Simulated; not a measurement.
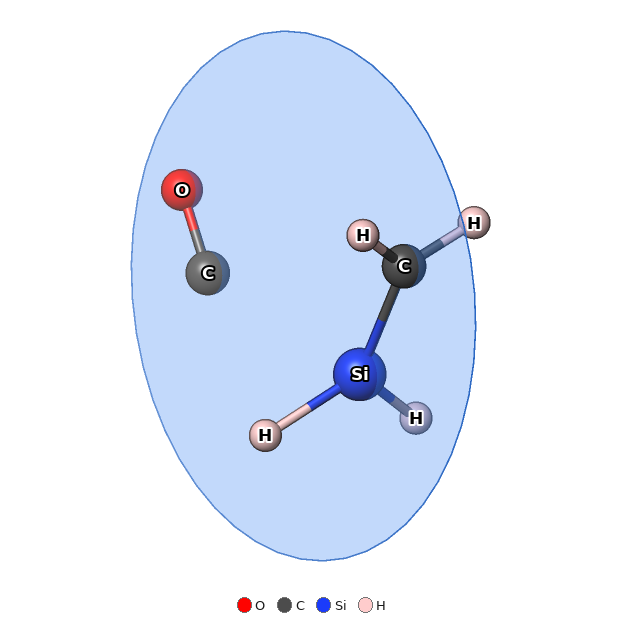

All proper rotation axes (lines) and mirror planes (discs) of the structure are drawn in. Depth is shown by fading: the farther an atom, the more it takes the colour of the background. The computed structure is the end point of a PBE0-D4/def2-TZVP optimisation. No frequency run is at hand to confirm it as a minimum.

Name the symmetry elements and the point group.

Answer. It has 1 mirror plane. Point group Cs. The group has 2 operations. The geometry is achiral, and symmetry allows a dipole moment.

Time and hardware: the PBE0-D4/def2-TZVP run behind this (8 atoms in its input) took 35 s (wall time) on 2 threads of Arm Neoverse V1. The host was shared, and the program was a development build.
